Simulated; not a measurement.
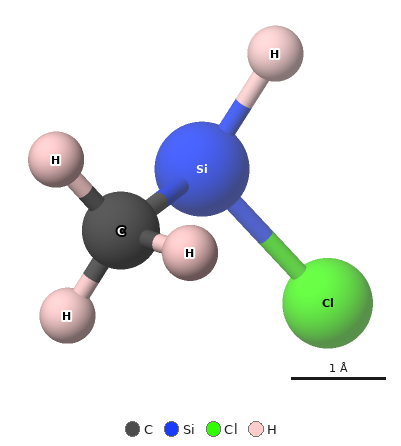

The starting structure (ball-and-stick view, seen at a tilt). Bond lengths as drawn: Cl–Si 2.09 Å, C–H 1.10 Å, C–Si 1.89 Å and H–Si 1.50 Å.

CH4ClSi: nudged elastic band

- system: CH4ClSi, multiplicity 2
- method: UKS B3LYP/def2-SVP

It belongs to a series of runs on one base structure; here: band between the two ends.

**Input**
```yaml
crystal:
  periodic: [false, false, false]
  atoms:
    - { symbol: C, position_ang: [-0.640752, 0.468987, -0.331767] }
    - { symbol: Si, position_ang: [1.017275, -0.398864, -0.088133] }
    - { symbol: Cl, position_ang: [0.695058, -2.339014, 0.63367] }
    - { symbol: H, position_ang: [-0.478215, 1.498493, -0.690493] }
    - { symbol: H, position_ang: [-1.19098, 0.512361, 0.623823] }
    - { symbol: H, position_ang: [-1.262694, -0.06426, -1.066941] }
    - { symbol: H, position_ang: [1.860298, 0.322297, 0.919842] }
magnetization:
  spin_polarized: true
  initial_magnetization: 1
basis:
  gaussian: { orbitals: def2-SVP }
hamiltonian:
  xc: b3lyp
neb:
  order_check: false
  images: 9
  f_tol: 0.05
  max_iterations: 60
  initial_path: idpp
  final_atoms:
    - { symbol: C, position_ang: [-0.68867945, 0.45268004, -0.24401393] }
    - { symbol: Si, position_ang: [0.53512834, -0.54968812, 0.78397279] }
    - { symbol: Cl, position_ang: [1.23524595, -2.17323626, -0.34071841] }
    - { symbol: H, position_ang: [-0.20231294, 0.81880016, -1.16460317] }
    - { symbol: H, position_ang: [-1.04137682, 1.32230247, 0.33450597] }
    - { symbol: H, position_ang: [-1.56157615, -0.15349334, -0.53040732] }
    - { symbol: H, position_ang: [1.72356106, 0.28263504, 1.16126506] }
```

Hardware: 1 thread of Arm Neoverse V1, 24 GiB of memory available, shared host.

Command:
```bash
dft run input.yaml --threads 1 --pin off --max-ram 2048MiB --backend cpu --events-out ev --progress --plain --runs-dir out
```

**Output**
```
Engine: dft, aarch64-unknown-linux-gnu
Functional definition: B3LYP
  parameter a0 = 0.2
  parameter ax = 0.72
  parameter ac = 0.81
  exchange = (1 - a0 - ax)*slater_x + ax*b88_x + a0*exact_x
  correlation = (1 - ac)*vwn_rpa_c + ac*lyp_c
726 factors; integrals over basis functions are off by at most 3.4e-4 eV
mean field evaluation 1: about -21491.5318 eV, gradient 3.1e1 eV
mean field evaluation 2: about -21488.0581 eV, gradient 3.8e1 eV
mean field evaluation 4: about -21496.4170 eV, gradient 1.2e0 eV
mean field evaluation 8: about -21496.4283 eV, gradient 1.4e-2 eV
mean field -21496.42825285 eV, -789.9791674898 hartree, gradient 7.3e-5 eV, S^2 0.751203; 0 other end points of the search recorded, 0 dependent functions left out
the calculation of the forces begins
reference -21496.42847249 eV, -789.9791755613 hartree; 21, 20 occupied and 49, 50 virtual orbitals, 726 factors
726 factors; integrals over basis functions are off by at most 3.7e-4 eV
mean field evaluation 16: about -21491.5286 eV, gradient 3.1e1 eV
mean field -21496.42825000 eV, -789.9791673850 hartree, gradient 7.2e-5 eV, S^2 0.751204; 0 other end points of the search recorded, 0 dependent functions left out
[... from here on the field's lines of each further geometry are left out, up to the last ...]
NEB iter   1: max|band force component| = 1.192e0 eV/Å  barrier→ = 0.6912 eV  barrier← = 0.6912 eV  Δτ_max = 0.1941 Å  (296 SCF iters)
NEB iter   2: max|band force component| = 3.326e-1 eV/Å  barrier→ = 0.6150 eV  barrier← = 0.6150 eV  CI = image 5  Δτ_max = 0.0470 Å  (268 SCF iters)
NEB iter   3: max|band force component| = 1.138e-1 eV/Å  barrier→ = 0.6039 eV  barrier← = 0.6039 eV  CI = image 5  Δτ_max = 0.0614 Å  (243 SCF iters)
NEB iter   4: max|band force component| = 5.702e-2 eV/Å  barrier→ = 0.5993 eV  barrier← = 0.5993 eV  CI = image 5  Δτ_max = 0.0153 Å  (239 SCF iters)
the calculation of the forces begins
reference -21496.42333094 eV, -789.9789866129 hartree; 21, 20 occupied and 49, 50 virtual orbitals, 726 factors
726 factors; integrals over basis functions are off by at most 2.8e-4 eV
mean field evaluation 512: about -21495.8236 eV, gradient 2.8e-1 eV
mean field -21495.82898803 eV, -789.9571449141 hartree, gradient 2.1e-5 eV, S^2 0.754661; 1 other end points of the search recorded, 0 dependent functions left out
the calculation of the forces begins
reference -21495.82921017 eV, -789.9571530774 hartree; 21, 20 occupied and 49, 50 virtual orbitals, 726 factors
NEB iter   5: max|band force component| = 2.117e-2 eV/Å  barrier→ = 0.5993 eV  barrier← = 0.5993 eV  CI = image 5  Δτ_max = 0.0000 Å  (466 SCF iters)
```

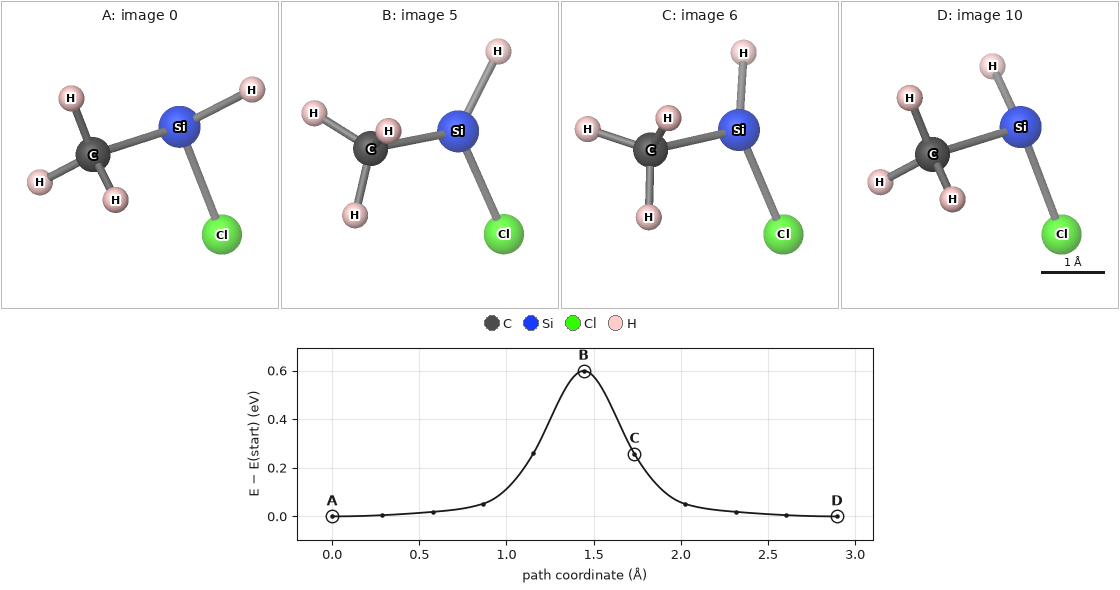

Images of the last band (counted from 0; ball-and-stick, seen at a tilt) above the energy along the path; the line is a cubic interpolation that uses the forces. The highest image is number 5, 0.599 eV above the start and 0.599 eV above the end (the climbing image); start and end have the same energy. The path is 2.90 Å long. The band converged in 5 iterations.

```
Total energy: -21495.82921017 eV, -789.9571530774 hartree
Atom 0 at    -0.722002     0.495862    -0.246207 Å, force    -0.001670     0.009708     0.004041 eV/Å
Atom 1 at     0.834069    -0.360531     0.371774 Å, force    -0.005687    -0.002358    -0.004844 eV/Å
Atom 2 at     1.165646    -2.321916    -0.226139 Å, force    -0.000065     0.000708     0.000360 eV/Å
Atom 3 at    -0.488471     1.388553    -0.848085 Å, force     0.000462    -0.005859     0.001600 eV/Å
Atom 4 at    -1.383490     0.795289     0.582347 Å, force     0.003359    -0.003837    -0.003715 eV/Å
Atom 5 at    -1.269036    -0.215662    -0.883582 Å, force    -0.000449    -0.000829    -0.000877 eV/Å
Atom 6 at     1.863273     0.218406     1.249893 Å, force     0.004050     0.002467     0.003436 eV/Å
Dipole moment:    -0.207126     0.337288     0.009313 e Å
this run last wrote the band of iteration 5 to [file]
```

**The last band as extended XYZ (Å, eV, eV/Å)**
```
7
Properties=species:S:1:pos:R:3:forces:R:3 image=0 energy=-21496.42825
C    -0.6408    0.4690   -0.3318    0.0105  -0.0121  -0.0023
Si    1.0173   -0.3989   -0.0881   -0.0063   0.0024   0.0055
Cl    0.6951   -2.3390    0.6337    0.0018   0.0037  -0.0020
H    -0.4782    1.4985   -0.6905   -0.0006  -0.0014   0.0016
H    -1.1910    0.5124    0.6238    0.0003   0.0026  -0.0017
H    -1.2627   -0.0643   -1.0669   -0.0023   0.0057   0.0022
H     1.8603    0.3223    0.9198   -0.0033  -0.0009  -0.0032
7
Properties=species:S:1:pos:R:3:forces:R:3 image=1 energy=-21496.42316
C    -0.6441    0.4749   -0.3178    0.0032   0.0130  -0.0037
Si    1.0358   -0.3487   -0.0680    0.0027  -0.0074  -0.0037
Cl    0.7714   -2.3645    0.4368   -0.0077   0.0045   0.0137
H    -0.5148    1.4732   -0.7674   -0.0005   0.0003   0.0162
H    -1.1619    0.5937    0.6493   -0.0066  -0.0185   0.0007
H    -1.2803   -0.1271   -0.9842    0.0043   0.0027  -0.0110
H     1.7939    0.2987    1.0513    0.0046   0.0054  -0.0123
7
Properties=species:S:1:pos:R:3:forces:R:3 image=2 energy=-21496.40956
C    -0.6493    0.4822   -0.3037    0.0050   0.0192  -0.0170
Si    1.0500   -0.3007   -0.0356    0.0127  -0.0077  -0.0127
Cl    0.8569   -2.3675    0.2453   -0.0180   0.0021   0.0256
H    -0.5486    1.4377   -0.8443   -0.0040   0.0039   0.0280
H    -1.1500    0.6812    0.6589    0.0020  -0.0345   0.0082
H    -1.2877   -0.1860   -0.9016    0.0065   0.0045  -0.0160
H     1.7287    0.2530    1.1809   -0.0041   0.0125  -0.0161
7
Properties=species:S:1:pos:R:3:forces:R:3 image=3 energy=-21496.37608
C    -0.6727    0.4871   -0.2725    0.0422   0.0103  -0.0420
Si    1.0406   -0.2665    0.0269    0.0845   0.0364  -0.1313
Cl    0.9708   -2.3597    0.0575   -0.0622   0.0202   0.0817
H    -0.5431    1.3832   -0.9017   -0.0625   0.0309   0.0227
H    -1.2157    0.7871    0.6399    0.1044  -0.0862   0.0498
H    -1.2945   -0.2281   -0.8332    0.0112   0.0013  -0.0064
H     1.7145    0.1968    1.2830   -0.1176  -0.0128   0.0255
7
Properties=species:S:1:pos:R:3:forces:R:3 image=4 energy=-21496.16827
C    -0.7164    0.4882   -0.2363    0.0103  -0.0353   0.0699
Si    0.9583   -0.2900    0.1675    0.5903   0.3353  -0.9686
Cl    1.0792   -2.3585   -0.0900   -0.1990  -0.0392   0.3168
H    -0.4933    1.3621   -0.8746   -0.0797  -0.0244   0.0903
H    -1.3505    0.8252    0.5983    0.0471  -0.0803   0.1215
H    -1.2870   -0.2258   -0.8510   -0.0060  -0.0066   0.0239
H     1.8096    0.1989    1.2861   -0.3630  -0.1495   0.3462
7
Properties=species:S:1:pos:R:3:forces:R:3 image=5 energy=-21495.82899
C    -0.7220    0.4959   -0.2462   -0.0017   0.0097   0.0040
Si    0.8341   -0.3605    0.3718   -0.0057  -0.0024  -0.0048
Cl    1.1656   -2.3219   -0.2261   -0.0001   0.0007   0.0004
H    -0.4885    1.3886   -0.8481    0.0005  -0.0059   0.0016
H    -1.3835    0.7953    0.5823    0.0034  -0.0038  -0.0037
H    -1.2690   -0.2157   -0.8836   -0.0004  -0.0008  -0.0009
H     1.8633    0.2184    1.2499    0.0040   0.0025   0.0034
7
Properties=species:S:1:pos:R:3:forces:R:3 image=6 energy=-21496.17077
C    -0.7087    0.4931   -0.2485    0.0713   0.0048  -0.0295
Si    0.7091   -0.4543    0.5680   -0.5848  -0.4387   0.9197
Cl    1.2436   -2.2500   -0.3539    0.1654   0.2012  -0.2688
H    -0.4687    1.4091   -0.8102    0.1480  -0.0150  -0.0381
H    -1.3985    0.7625    0.5715    0.0390   0.0556  -0.1022
H    -1.2484   -0.2005   -0.9124    0.0189   0.0087  -0.0148
H     1.8717    0.2402    1.1855    0.1422   0.1834  -0.4663
7
Properties=species:S:1:pos:R:3:forces:R:3 image=7 energy=-21496.37680
C    -0.7156    0.4585   -0.2033   -0.0170  -0.0284   0.0501
Si    0.6300   -0.5372    0.6860   -0.0710  -0.0655   0.1193
Cl    1.3082   -2.1366   -0.4844    0.0266   0.0772  -0.0609
H    -0.3541    1.3554   -0.7344    0.1175  -0.0738   0.0228
H    -1.4525    0.7828    0.5501   -0.0221   0.0559  -0.0394
H    -1.2372   -0.1911   -0.9234    0.0004  -0.0060   0.0119
H     1.8211    0.2682    1.1094   -0.0344   0.0405  -0.1039
7
Properties=species:S:1:pos:R:3:forces:R:3 image=8 energy=-21496.40939
C    -0.7271    0.4309   -0.1791   -0.0175   0.0046   0.0191
Si    0.5962   -0.6000    0.6920   -0.0012  -0.0168   0.0092
Cl    1.4051   -2.0059   -0.6335    0.0109   0.0209  -0.0205
H    -0.2726    1.2611   -0.7457    0.0186  -0.0230  -0.0193
H    -1.4255    0.8585    0.5590    0.0192   0.0192  -0.0090
H    -1.3037   -0.1970   -0.8752   -0.0110  -0.0072   0.0121
H     1.7275    0.2525    1.1825   -0.0189   0.0025   0.0083
7
Properties=species:S:1:pos:R:3:forces:R:3 image=9 energy=-21496.42311
C    -0.7333    0.4160   -0.1749   -0.0053   0.0072   0.0108
Si    0.5788   -0.6502    0.6643    0.0006  -0.0087  -0.0009
Cl    1.5152   -1.8739   -0.7548    0.0057   0.0134  -0.0077
H    -0.2573    1.1911   -0.7996    0.0032  -0.0119  -0.0154
H    -1.3582    0.9164    0.5830    0.0127   0.0090  -0.0049
H    -1.3861   -0.1972   -0.8144   -0.0076  -0.0052   0.0080
H     1.6408    0.1979    1.2964   -0.0093  -0.0038   0.0101
7
Properties=species:S:1:pos:R:3:forces:R:3 image=10 energy=-21496.42825
C    -0.7236    0.4181   -0.2010   -0.0092   0.0059  -0.0004
Si    0.5355   -0.6870    0.6666    0.0143   0.0076  -0.0119
Cl    1.5834   -1.8124   -0.7569   -0.0065   0.0043   0.0097
H    -0.2131    1.0940   -0.9085    0.0013  -0.0043   0.0037
H    -1.2606    1.0306    0.5418    0.0030  -0.0025  -0.0010
H    -1.4605   -0.1777   -0.7608    0.0016  -0.0027   0.0001
H     1.5389    0.1345    1.4187   -0.0045  -0.0084  -0.0002
```

**Summary**

```csv
quantity,value
outcome,converged
"highest image above the start",0.599 eV
"highest image above the end",0.599 eV
wall time,3 min
peak memory,0.17 GiB
```

**Remarks**

Whether the highest image is a saddle point, and of what order, was not checked.
